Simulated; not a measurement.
# 2H-WSSe bilayer (2H stacking) in a perpendicular field

What dipole does a perpendicular field induce in the 2H-WSSe bilayer (2H stacking), and does the gap follow? A positive field points along +c.

Method: plane-wave DFT, PBE-D3(BJ), built-in PAW, in the first sound run; inputs show where later runs differ.

## 1. The structure

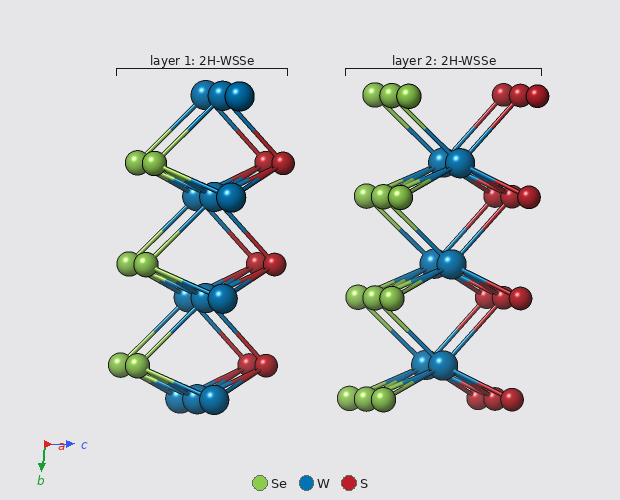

The cell as given, from the side, with the c axis across the page (selenium green, tungsten blue, sulfur red). 2×3×1 cells are drawn. Bonds to atoms that aren't drawn are left out. Some periodic images of atoms are drawn too.

The cell holds 6 atoms: 2 Se, 2 W and 2 S. Cell: a = 3.250 Å, b = 3.250 Å, c = 28.260 Å, α = 90.0°, β = 90.0°, γ = 120.0°. Regions: layer 1: 2H-WSSe, 3 atoms (1 Se, 1 W and 1 S); layer 2: 2H-WSSe, 3 atoms (1 Se, 1 W and 1 S). Vacuum lies along c.

## 2. Relaxing the slab

The starting cell is a guess, so the in-plane lattice and the atoms are relaxed first, with the slab cut off from its images along the normal. The program lengthens the vector along the normal by itself, so c and the volume that it reports differ from the typed ones.

input.yaml reads:

```yaml
crystal:
  lattice:
    - [3.25, 0.0, 0.0]
    - [-1.625, 2.8145825623, 0.0]
    - [0.0, 0.0, 28.2596256168]
  atoms:
    - { symbol: Se, position: [0.3333333333, 0.6666666667, 0.3184755567] }
    - { symbol: W, position: [0.0, 0.0, 0.3860886228] }
    - { symbol: S, position: [0.3333333333, 0.6666666667, 0.4460360862] }
    - { symbol: Se, position: [0.0, 0.0, 0.5539639138] }
    - { symbol: W, position: [0.3333333333, 0.6666666667, 0.6215769798] }
    - { symbol: S, position: [0.0, 0.0, 0.6815244433] }
  periodic: [true, true, false]
kpoints:
  mp_grid: { grid: [12, 12, 1] }
hamiltonian:
  xc: pbe
  dispersion: d3bj
scf:
  occupations: { method: fermi_dirac, width: 0.05 }
  convergence: { dr2_threshold: 1.0e-09 }
relax:
  f_tol: 0.004
  max_steps: 90
  cell: {}
output:
  write_potential: true
  write_density: true
  volumetric_format: npy
```

Launch:

```bash
> dft run input.yaml --threads 4 --pin off --max-ram 6144MiB --backend cpu --events-out ev --progress --plain --runs-dir out
```

Numbers of over 12 decimals in the logs are rounded to 6 here.

The log of the run:

```text
Warning: crystal.periodic: the lattice vector that does not repeat stood 0.000° off the slab's normal, 28.260 Å along it as the deck builds it. The run solves the slab on a vector along the normal, 44.319 Å long, with every atom where it was (on the deck's vector they left 18.00 Å outside them, and the widest stretch free of ions among them is 3.05 Å). A fractional position that the run reports is one of the run's ce [...]
Warning: relax.cell: scf.convergence.dr2_threshold = 1e-9 eV is looser than the 1.46180155362e-10 eV advised for a relaxation that steers and ends on the stress (1e-10 eV for each atom of the cell: 6, times the square of relax.cell.stress_2d_tol = 0.05 N/m over 20.3 Å (the atoms' height at the walk's start and 5 Å past either face), 2.468e-2 GPa, over a crystal's default 0.05). What an SCF threshold leaves in a stress goes as its square root, and in the free energy as the threshold itself, and one threshold admits the most on a small cell: [figures from the program's tests cut] Set scf.convergence.dr2_threshold to 1.46180155362e-10 eV or tighter. [rest of the remark cut]
crystal.periodic: the lattice vector that does not repeat stood 0.000° off the slab's normal, 28.260 Å along it as the deck builds it. The run solves the slab on a vector along the normal, 44.319 Å long, with every atom where it was (on the deck's vector they left 18.00 Å outside them, and the widest stretch free of ions among them is 3.05 Å). A fractional position that the run reports is one of the run's cell, which [...]
Engine: dft, aarch64-unknown-linux-gnu
Pseudopotentials: kind: paw
Pseudopotential: Se, paw, valence charge 16, recommended cutoff 420 eV (normal), Se.paw
Pseudopotential: W, paw, valence charge 14, recommended cutoff 420 eV (normal), W.paw
Pseudopotential: S, paw, valence charge 6, recommended cutoff 420 eV (normal), S.paw
Functional definition: PBE
  parameter kappa = 0.804
  parameter beta = 0.066725
  exchange = pbe_x(kappa = kappa, mu = beta*pi^2/3)
  correlation = pbe_c(beta = beta)
Crystal: 6 atoms, lattice volume = 405.406 Å³
Basis set: ecut = 420 eV, 8081 PW (Γ), exchange–correlation on 48×48×600 points (8 copies of the dense FFT grid, shifted against one another)
Bands: 44, of which v1, the nominal top of the filled ones, is band 36 counted from 1 (35 counted from 0)
Symmetry: 6 space group operations
Space group: P3m1 (ITA 156), of the structure as read, at distance tolerance 7.4e-5 Å
k-points: 19 of 144 (time reversal used)
Non-local potential: Se, projectors of the file, l = 0: 2, l = 1: 2, l = 2: 3, l = 3: 1
Non-local potential: W, projectors of the file, l = 0: 3, l = 1: 2, l = 2: 2, l = 3: 1
Non-local potential: S, projectors of the file, l = 0: 2, l = 1: 2, l = 2: 2
PAW form: soft (Blöchl's): semilocal exchange-correlation on the pseudo side does not see the compensation charge
PAW one-centre angular grid: Se, 590 points (default); XC on 64 Gauss nodes
PAW one-centre angular grid: W, 590 points (default); XC on 64 Gauss nodes
PAW one-centre angular grid: S, 110 points (default); XC on 64 Gauss nodes
Initial density: superposition of atomic densities (neutral atoms: chi_scale 0, normalization atom), corrected by the library's trained network
Initial wavefunctions: pseudopotential atomic-orbital guess
Functional: x = pbe(κ = 0.804, μ = 0.219515), c = pbe(β = 0.066725)
SCF iter   1: F=—  HF=-33517.206331 eV  |F-HF|=—  |Δ(HF+E_count)|=         —  Δρ=3.41e-3  dr2=2.25e-1  ethr=1.77e-3  ⟨swp⟩=13.7  Hψ=4920  notcnv=0
preconditioner: auto → Resta (q_TF=auto, 2.045 Å⁻¹)  ε∞=3.0  [insulator: Δε(μ)=0.790 eV  Ē_g=7.770 eV  σ=0.050 eV  W_gap=1.00  n_scr=28 (ndim 8)  ℏωp=11.1 eV  f_vac=0.688  D(μ)=0.00/eV (n_scr^D=0)  ε∞_Penn≈3.0  vacuum switching on, ρ_ref=4.4e-3 e/Å³]
SCF iter   2: F=—  HF=-33517.232673 eV  |F-HF|=—  |Δ(HF+E_count)|=   2.63e-2  Δρ=3.54e-3  dr2=5.45e-1  ethr=3.13e-4  ⟨swp⟩=4.0  Hψ=1584  notcnv=0  defer=44  recentre
SCF iter   3: F=—  HF=-33517.196104 eV  |F-HF|=—  |Δ(HF+E_count)|=   3.66e-2  Δρ=1.91e-3  dr2=2.80e-2  ethr=3.13e-4  ⟨swp⟩=3.3  Hψ=1478  notcnv=0  defer=39
SCF iter   4: F=—  HF=-33517.199408 eV  |F-HF|=—  |Δ(HF+E_count)|=   3.30e-3  Δρ=6.42e-4  dr2=7.57e-3  ethr=3.88e-5  ⟨swp⟩=3.1  Hψ=1493  notcnv=0  defer=29
SCF iter   5: F=—  HF=-33517.199061 eV  |F-HF|=—  |Δ(HF+E_count)|=   3.47e-4  Δρ=2.38e-4  dr2=1.13e-3  ethr=1.05e-5  ⟨swp⟩=2.9  Hψ=1173  notcnv=0  defer=29
SCF iter   6: F=—  HF=-33517.199031 eV  |F-HF|=—  |Δ(HF+E_count)|=   3.04e-5  Δρ=1.50e-4  dr2=1.21e-4  ethr=1.58e-6  ⟨swp⟩=2.9  Hψ=1326  notcnv=0  defer=29
SCF iter   7: F=—  HF=-33517.199039 eV  |F-HF|=—  |Δ(HF+E_count)|=   8.09e-6  Δρ=8.28e-5  dr2=6.36e-5  ethr=1.68e-7  ⟨swp⟩=3.0  Hψ=1743  notcnv=0  defer=29
SCF iter   8: F=—  HF=-33517.198942 eV  |F-HF|=—  |Δ(HF+E_count)|=   9.67e-5  Δρ=3.15e-5  dr2=8.29e-6  ethr=8.84e-8  ⟨swp⟩=2.6  Hψ=1108  notcnv=0  defer=29
SCF iter   9: F=—  HF=-33517.198943 eV  |F-HF|=—  |Δ(HF+E_count)|=   8.90e-7  Δρ=1.42e-5  dr2=3.41e-6  ethr=1.15e-8  ⟨swp⟩=3.3  Hψ=1645  notcnv=0  defer=29
SCF iter  10: F=—  HF=-33517.198731 eV  |F-HF|=—  |Δ(HF+E_count)|=   2.12e-4  Δρ=8.67e-6  dr2=1.21e-6  ethr=4.74e-9  ⟨swp⟩=3.2  Hψ=1438  notcnv=0  defer=29
SCF iter  11: F=—  HF=-33517.198731 eV  |F-HF|=—  |Δ(HF+E_count)|=   6.75e-8  Δρ=2.30e-6  dr2=2.85e-8  ethr=1.68e-9  ⟨swp⟩=2.9  Hψ=1235  notcnv=0  defer=29
SCF iter  12: F=—  HF=-33517.198731 eV  |F-HF|=—  |Δ(HF+E_count)|=   2.56e-8  Δρ=8.59e-7  dr2=5.26e-9  ethr=3.96e-11  ⟨swp⟩=3.5  Hψ=1885  notcnv=0  defer=29
SCF iter  13: F=—  HF=-33517.198731 eV  |F-HF|=—  |Δ(HF+E_count)|=   1.10e-8  Δρ=3.23e-7  dr2=3.06e-9  ethr=7.31e-12  ⟨swp⟩=2.9  Hψ=1660  notcnv=0  defer=29
SCF iter  14: F=-33517.198731 eV  HF=-33517.198731 eV  |F-HF|=1.09e-9  |Δ(HF+E_count)|=   2.95e-9  Δρ=9.35e-8  dr2=1.78e-10  ethr=1.39e-12  ⟨swp⟩=11.2  Hψ=6754  notcnv=0
SCF 1 converged in 14 iterations: F = -33517.198731 eV  dr2 = 1.78e-10
  greatest PAW one-centre occupation: 1.000 electrons in one spin orbital (limit 2), on the Se atom at site 3 (counted from 0), in its partial waves of l = 2
relax step   1: F+E_penalty+E_count = -33517.19873118 eV  Δ(F+E_penalty+E_count) = +0.000e0 eV  max|allowed force component| = 2.706e0 eV/Å  Δτ_max = 0.0000 Å  P = -13.350 N/m  Ω = 405.406 Å³  fix = [c, alpha, beta]  reactions: c +0.000 N/m  (14 SCF iters, accepted)
Crystal: 6 atoms, lattice volume = 399.126 Å³
Basis set: ecut = 420 eV, 7949 PW (Γ), exchange–correlation on 48×48×600 points (8 copies of the dense FFT grid, shifted against one another)
Initial density: handed on by an earlier stage of this run
[...]
SCF iter  10: F=—  HF=-33518.270907 eV  |F-HF|=—  |Δ(HF+E_count)|=   2.09e-4  Δρ=9.54e-6  dr2=1.15e-6  ethr=1.61e-9  ⟨swp⟩=3.7  Hψ=1620  notcnv=0  defer=24
SCF iter  11: F=—  HF=-33518.270907 eV  |F-HF|=—  |Δ(HF+E_count)|=   1.15e-7  Δρ=2.12e-6  dr2=3.35e-8  ethr=1.59e-9  ⟨swp⟩=2.5  Hψ=1110  notcnv=0  defer=24
SCF iter  12: F=—  HF=-33518.270907 eV  |F-HF|=—  |Δ(HF+E_count)|=   3.59e-8  Δρ=8.52e-7  dr2=1.36e-8  ethr=4.66e-11  ⟨swp⟩=3.5  Hψ=1646  notcnv=0  defer=24
SCF iter  13: F=—  HF=-33518.270907 eV  |F-HF|=—  |Δ(HF+E_count)|=   2.54e-9  Δρ=4.53e-7  dr2=1.86e-9  ethr=1.88e-11  ⟨swp⟩=2.6  Hψ=1156  notcnv=0  defer=24
SCF iter  14: F=-33518.270907 eV  HF=-33518.270907 eV  |F-HF|=1.16e-10  |Δ(HF+E_count)|=   1.52e-9  Δρ=2.20e-7  dr2=8.20e-10  ethr=1.39e-12  ⟨swp⟩=12.9  Hψ=6469  notcnv=0
SCF 3 converged in 14 iterations: F = -33518.270907 eV  dr2 = 8.20e-10
relax step   3: F+E_penalty+E_count = -33518.27090737 eV  Δ(F+E_penalty+E_count) = -5.823e-2 eV  max|allowed force component| = 8.066e-2 eV/Å  Δτ_max = 0.1941 Å  P = -0.018 N/m  Ω = 396.771 Å³  energy of the carried Pulay correction = +3.689e-4 eV  fix = [c, alpha, beta]  reactions: c -0.000 N/m  (14 SCF iters, accepted)
[...]
relax step   4: F+E_penalty+E_count = -33518.27032669 eV  Δ(F+E_penalty+E_count) = +5.807e-4 eV  max|allowed force component| = 4.373e-2 eV/Å  Δτ_max = 0.0786 Å  P = +0.037 N/m  Ω = 397.762 Å³  energy of the carried Pulay correction = +3.262e-4 eV  fix = [c, alpha, beta]  (12 SCF iters, rejected (line search))
[...]
relax step   5: F+E_penalty+E_count = -33518.27240114 eV  Δ(F+E_penalty+E_count) = -1.494e-3 eV  max|allowed force component| = 4.783e-3 eV/Å  Δτ_max = 0.0275 Å  P = +0.023 N/m  Ω = 397.415 Å³  energy of the carried Pulay correction = +3.412e-4 eV  fix = [c, alpha, beta]  reactions: c +0.000 N/m  (12 SCF iters, accepted)
[...]
relax step   6: F+E_penalty+E_count = -33518.27246419 eV  Δ(F+E_penalty+E_count) = -6.305e-5 eV  max|allowed force component| = 2.607e-3 eV/Å  Δτ_max = 0.0093 Å  P = -0.006 N/m  Ω = 397.517 Å³  energy of the carried Pulay correction = +3.368e-4 eV  fix = [c, alpha, beta]  reactions: c -0.000 N/m  (11 SCF iters, accepted)
Initial wavefunctions: pseudopotential atomic-orbital guess (no wavefunctions were taken with the density)
iter 1 solved again at ethr=1.30e-7 eV; its pass at ethr=3.10e-3 eV (dr2=9.35e-5 eV) is discarded
SCF iter   1: F=—  HF=-33518.272273 eV  |F-HF|=—  |Δ(HF+E_count)|=         —  Δρ=1.70e-5  dr2=1.65e-7  ethr=1.30e-7  ⟨swp⟩=6.8  Hψ=9542  notcnv=0
preconditioner: auto → Resta (q_TF=auto, 2.052 Å⁻¹)  ε∞=2.7  [insulator: Δε(μ)=1.010 eV  Ē_g=8.571 eV  σ=0.050 eV  W_gap=1.00  n_scr=28 (ndim 8)  ℏωp=11.2 eV  f_vac=0.705  D(μ)=0.00/eV (n_scr^D=0)  ε∞_Penn≈2.7  vacuum switching on, ρ_ref=5.3e-3 e/Å³]
SCF iter   2: F=—  HF=-33518.272075 eV  |F-HF|=—  |Δ(HF+E_count)|=   1.99e-4  Δρ=8.78e-6  dr2=4.38e-8  ethr=2.29e-10  ⟨swp⟩=4.9  Hψ=2589  notcnv=0
SCF iter   3: F=—  HF=-33518.272075 eV  |F-HF|=—  |Δ(HF+E_count)|=   2.74e-8  Δρ=1.29e-6  dr2=1.60e-8  ethr=6.08e-11  ⟨swp⟩=2.8  Hψ=1670  notcnv=0
SCF iter   4: F=—  HF=-33518.272075 eV  |F-HF|=—  |Δ(HF+E_count)|=  5.60e-10  Δρ=6.90e-7  dr2=9.34e-9  ethr=2.23e-11  ⟨swp⟩=3.1  Hψ=1455  notcnv=0
SCF iter   5: F=—  HF=-33518.272075 eV  |F-HF|=—  |Δ(HF+E_count)|=  6.18e-10  Δρ=3.39e-7  dr2=1.11e-9  ethr=1.30e-11  ⟨swp⟩=2.2  Hψ=1113  notcnv=0
SCF iter   6: F=-33518.272075 eV  HF=-33518.272075 eV  |F-HF|=3.86e-10  |Δ(HF+E_count)|=  5.09e-11  Δρ=1.21e-7  dr2=6.99e-11  ethr=1.39e-12  ⟨swp⟩=16.3  Hψ=6834  notcnv=0
SCF 7 converged in 6 iterations: F = -33518.272075 eV  dr2 = 6.99e-11
relax step   7: F+E_penalty+E_count = -33518.27207486 eV  Δ(F+E_penalty+E_count) = +3.893e-4 eV  max|allowed force component| = 2.533e-3 eV/Å  Δτ_max = 0.0000 Å  P = -0.001 N/m  Ω = 397.517 Å³  fix = [c, alpha, beta]  reactions: c -0.000 N/m  stress off target by 1.16e-3 N/m on what of the cell is left free  SCF on the basis re-selected at this cell (its energy is not comparable with the rows above)  (6 SCF iters)
basis re-selected at this cell: Δ(F+E_penalty+E_count) = +3.893e-4 eV, ΔP = +0.005 N/m vs the last step (what re-selecting the basis moved, of the pressure what is left beyond the Pulay correction that the steps carried, after the strain that the cell walked since its last selection, with what the two solves' SCF thresholds leave and, on support functions, any second-order correction that the steps lacked; it is no m [...]
WARN: The output density's exchange-correlation potential varies sharply where the density is thin. Do not read a vacuum level from v_tot or v_xc, or from such a field of the output density. On a cell that repeats whose density bears no net charge and no dipole along the vacuum's axis use v_es (v_loc + v_h of the components); under efield.dipole_correction with no amplitude use v_es + v_field, which holds any externa [...]
SCF converged after 6 iterations
Free energy (F): -33518.272075 eV
Harris-Foulkes:  -33518.272075 eV  (|F-HF|=3.86e-10)
Internal energy: -33518.272072 eV  (E = F + TS)
E sigma→0 (E₀):  -33518.272074 eV
Entropy (-TS):   -0.000002 eV (-0.000 meV/atom)
Fermi energy:    -4.513449 eV
--- Per-component energies (eV) ---
  E_band       = -2284.515730
  E_kinetic    = 1356.266484
  E_local      = -383564.632501  (includes V_loc(G=0)·N_el)
  E_nonlocal   = -1132.740897
  E_hartree    = 190865.723077
  E_xc         = -938.878526
  E_vxc        = -852.061406  (∫ρ·V_xc dr)
  E_paw        = -22148.535060  (= ΣΔE_a)
  E_vpaw       = 177.207553  (= ΣTr[D̂ρ^β])
  E_aug_tail   = -0.001324  (compensation charges beyond the density's cutoff)
  E_ewald      = 182046.849277
  E_disp       = -2.322603  (pairwise vdW)
  E_smearing   = -0.000002  (= −TS)
  E_closure    = 0.000000  (closes the sum)
  Σ components = -33518.272075   (vs F -33518.272075, Δ=0.00e0)
--- Forces (eV/Å), atoms counted from 1 ---
  atom   1  Se     0.00000000     0.00000000     0.00216369
  atom   2  W     -0.00000000    -0.00000000    -0.00128430
  atom   3  S      0.00000000     0.00000000    -0.00253306
  atom   4  Se    -0.00000000    -0.00000000     0.00251184
  atom   5  W      0.00000000     0.00000000     0.00156339
  atom   6  S     -0.00000000     0.00000000    -0.00241953
  max |Σ_I F_I| component: 2.01e-6 eV/Å
--- 2D stress c σ (N/m, compression-positive) ---
       -0.001160       0.000000       0.000000
        0.000000      -0.001160       0.000000
        0.000000       0.000000      -0.000000
  P = ½ c Tr σ = -0.0012 N/m
--- Band table (eV; the first three rows and the last of 19) ---
  k-point 0: bands = [... 32 lower, -6.2861, -6.2861, -5.6723, -4.9819, -2.7658, -2.7658, -2.5017, -2.5017, ... 4 higher]
  k-point 1: bands = [... 32 lower, -6.4416, -6.3671, -5.6727, -5.1110, -2.9276, -2.8201, -2.7258, -2.4738, ... 4 higher]
  k-point 2: bands = [... 32 lower, -6.7112, -6.5329, -5.9617, -5.4593, -3.4940, -2.9656, -2.9565, -2.5572, ... 4 higher]
  k-point 18: bands = [... 32 lower, -7.9715, -7.4424, -5.7348, -5.0858, -3.8980, -3.2471, -2.8236, -1.9402, ... 4 higher]
  the weakly bound empty levels are not read free of the cell's end (no_gap_told)
--- Relaxed structure (6 steps of the walk, 5 accepted, 1 SCFs on fresh bases) ---
  F+E_penalty+E_count = -33518.27207486 eV   max|allowed force component| = 2.533e-3 eV/Å   (the final SCF, on the basis selected at the relaxed cell)
  cell:  # Å, volume = 397.5170 Å³
    - [3.218224, 0.0, 0]
    - [-1.609112, 2.787064, 0]
    - [0, 0, 44.319251]
  atoms:
    - { symbol: Se, position: [0.333333, 0.666667, 0.211789] }
    - { symbol: W, position: [0, -2.775557561562892e-17, 0.250570] }
    - { symbol: S, position: [0.333333, 0.666667, 0.285355] }
    - { symbol: Se, position: [0, -2.775557561562892e-17, 0.352579] }
    - { symbol: W, position: [0.333333, 0.666667, 0.391341] }
    - { symbol: S, position: [0, -2.775557561562892e-17, 0.426167] }
```

Run time: 66 s. Hardware: 4 threads of Arm Neoverse V2, shared host; peak memory 0.86 GiB; 4.3 min of CPU time.

Relaxation path:

```
step  energy less that of the first step (eV)  largest force component (eV/Å)  volume (Å³)
   1                                   0.0000                          2.7061       405.41
   2                                  -1.0139                          0.9479       399.13
   3                                  -1.0722                          0.0807       396.77
   4                                  -1.0716                          0.0437       397.76
   5                                  -1.0737                          0.0048       397.41
   6                                  -1.0737                          0.0026       397.52
  7*                                  -1.0733                          0.0025       397.52
```

Relaxation steps marked * repeat the geometry before them on a plane-wave basis chosen anew for their cell, so energy and pressure can jump there. Relaxation step 4 was tried and not accepted.

The run keeps the 6 symmetry operations that it works with, so distortions that break them were not tested.

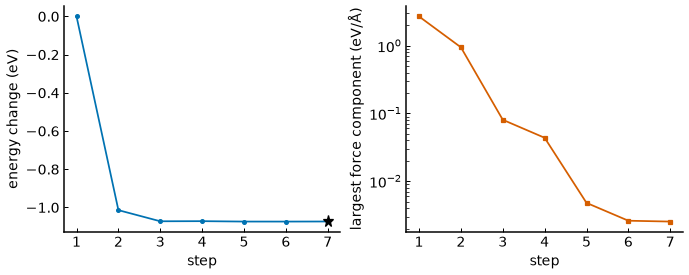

Energy and largest force along the relaxation. Stars mark steps on a basis chosen anew.

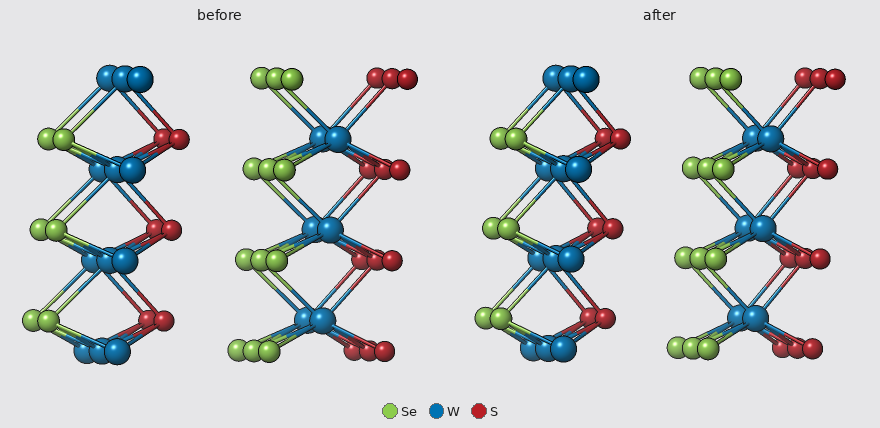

The structure before and after the relaxation, drawn at the same scale. Bonds to atoms that aren't drawn are left out.

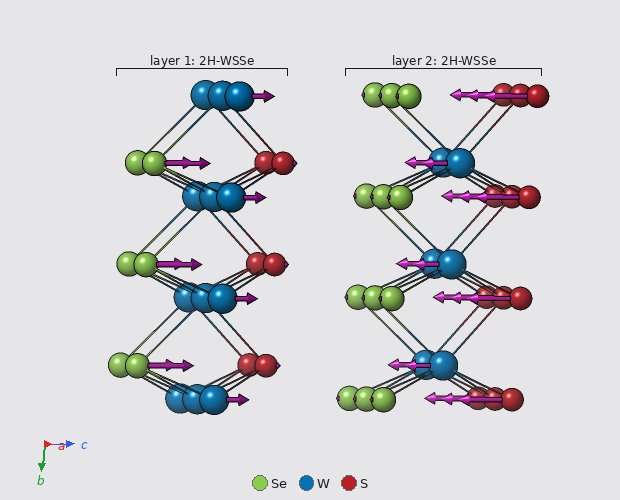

Displacements in the relaxation, exaggerated, measured against the changing cell; the longest in the cell stands for 0.39 Å. Bonds to atoms that aren't drawn are left out. 2×3×1 cells are drawn. Some periodic images of atoms are drawn too.

```csv
cell as run,before,after,change
a (Å),3.250,3.218,-1.0 %
b (Å),3.250,3.218,-1.0 %
```

The atoms that moved most (Å, along periodic axes as changes of fractional coordinates times the final cell, across vacuum about the mean position):

```
atom     dx     dy      dz  length
 Se1  0.000  0.000   0.386   0.386
  S6  0.000  0.000  -0.372   0.372
  W5  0.000  0.000  -0.222   0.222
  W2  0.000  0.000   0.194   0.194
  S3  0.000  0.000   0.042   0.042
 Se4  0.000  0.000  -0.029   0.029
```

The relaxed structure:

```xyz
6
Lattice="3.2182 0.0000 0.0000 -1.6091 2.7871 0.0000 0.0000 0.0000 44.3193" Properties=species:S:1:pos:R:3
Se    0.0000    1.8580    9.3863
W     0.0000    0.0000   11.1051
S     0.0000    1.8580   12.6467
Se    0.0000    0.0000   15.6260
W     0.0000    1.8580   17.3440
S     0.0000    0.0000   18.8874
```

The lattice constant a goes from 3.250 to 3.218 Å.

(Continued in part 2 of 3.)

[Logs are printed without paths, hosts, clocks, repeated set-up lines and the standing remarks that a program may print on its own settings, such as how far it seeks lower states.]

[Hosts, paths, dates, database ids (printed as entryN), source tags and the programs' standing remarks are cut or masked in the printed files.]

[Maps of the electrostatic potential energy from the program leave out the sawtooth potential of an applied field or a dipole correction, so their vacuum need not be flat; planar profiles and work functions include it.]
